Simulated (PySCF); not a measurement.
C4H12GeO (Ge(OtBu)H3)

The calculation's input:

```
{"job": {"kind": "uv", "xc": "CAM-B3LYP", "basis": "def2-SVPD", "ip": false, "nstates": 15}, "charge": 0, "multiplicity": 1}
Ge     1.282766    -0.161824    -2.046214
O      1.140706     0.077998    -0.287021
C     -0.068816     0.060530     0.461872
C     -0.941678    -1.127291     0.062666
C      0.365578    -0.070173     1.917191
C     -0.818543     1.373723     0.246938
H     -1.843886    -1.183276     0.690055
H     -1.275863    -1.044612    -0.985000
H     -0.384271    -2.069606     0.174221
H      0.925149    -1.006221     2.060115
H     -0.500925    -0.067662     2.595532
H      1.027365     0.766104     2.185499
H     -1.126274     1.486170    -0.804301
H     -0.169031     2.222675     0.506463
H     -1.724297     1.422837     0.870380
H      2.721394     0.273769    -2.351381
H      0.264104     0.709820    -2.811773
H      1.070202    -1.646031    -2.407532
```

Command:

```sh
OMP_NUM_THREADS=1 python probes_run.py task.json out
```

Geometry: PBE0-D3(BJ)/def2-SVP.

All numbers below come from CAM-B3LYP/def2-SVPD, SCF density, gas phase (PySCF 2.14.0).

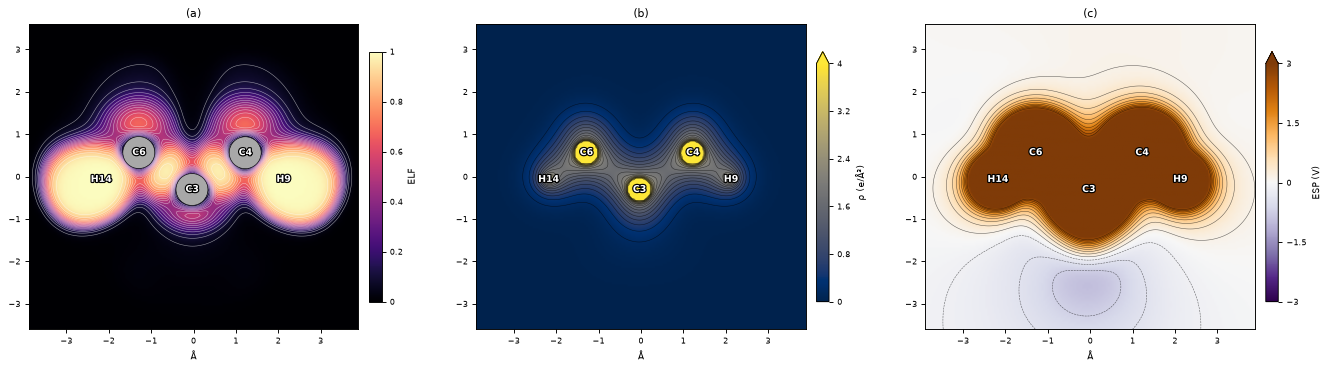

Figure 1. (a) electron localisation function; (b) electron density; (c) molecular electrostatic potential on the plane of atoms C4, C3 and C6. Grey discs cover the atomic cores in the ELF map.

Question: Describe what can be read from this map.

Answer:
- Atoms in the plane: C and H.
- C–C (1.53 Å): ρ is about 1.7 e/Å³ halfway; the ELF peaks at about 0.95 between the atoms, as expected for a shared electron pair.
- C–H (1.10 Å): ρ at the midpoint is about 1.9 e/Å³; the ELF climbs to about 1 towards the hydrogen, as it does in any bond to H: an ordinary covalent bond to hydrogen.
- In this plane, outside the dense part of the molecule, the potential is most negative (−0.9 V) near C5, which lies off the plane.

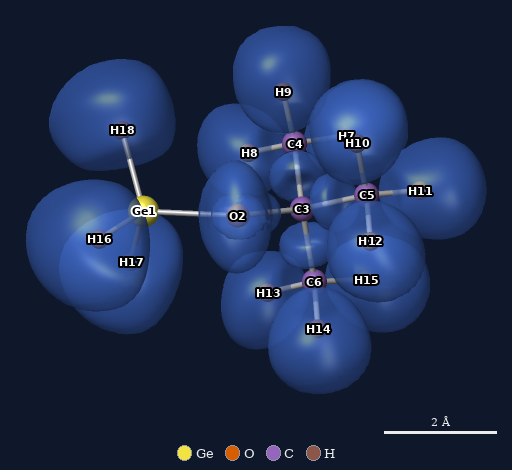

Figure 2. Isosurface of the electron localisation function at 0.75 (blue), seen across its widest extent. Core shells and regions of very low density are left out.

Question: Where are the electrons localised?

Answer: The surface consists of three regions between bonded C–C atoms (shared pairs), twelve regions around hydrogen nuclei and one region on O in which the atom's valence shell and bonds are merged. Profiles from the grid: C–O (1.42 Å): the ELF peaks at about 0.90 between the atoms (a polar covalent bond). C–C (1.52 Å): the ELF peaks at about 0.95 between the atoms; localised, covalent bonding.

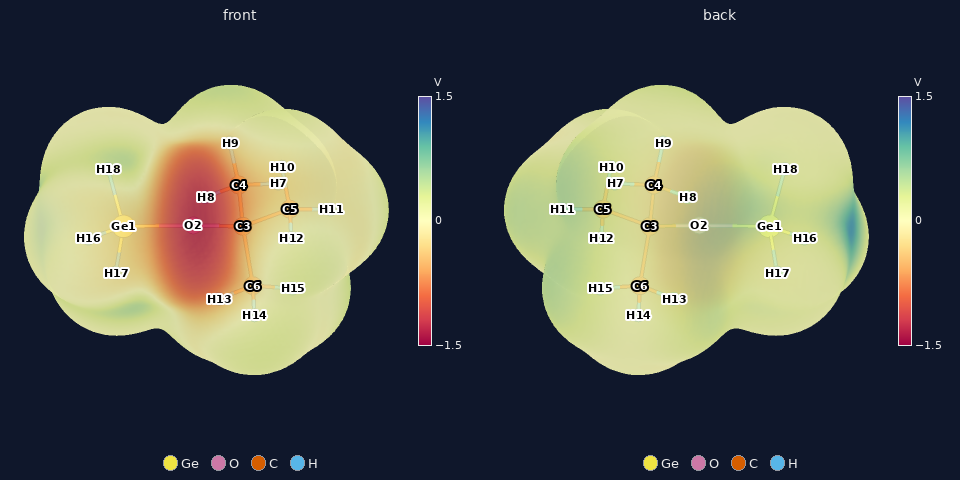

Figure 3. The molecular electrostatic potential painted on the density surface at 0.001 e/bohr³, seen from the front and from behind; the colour scale runs from red (negative) to blue (positive).

Question: Which sites attract a positive test charge, and which a negative one?

Answer: A positive charge is drawn to the negative regions and a negative charge to the positive ones. The most negative region (about −1.3 V) lies over O2, the most positive (about +1.0 V) over Ge1. O2 is a likely acceptor of a hydrogen bond.

Question: What dipole moment does the calculation give?

Answer: Its dipole moment is 1.19 D.

The TDDFT CAM-B3LYP/def2-SVPD run behind this (18 atoms in its input) needed 1.8 min of wall time on one thread of Arm Neoverse V1, with a peak memory of 1.3 GiB. The host was shared, so the time is rough.
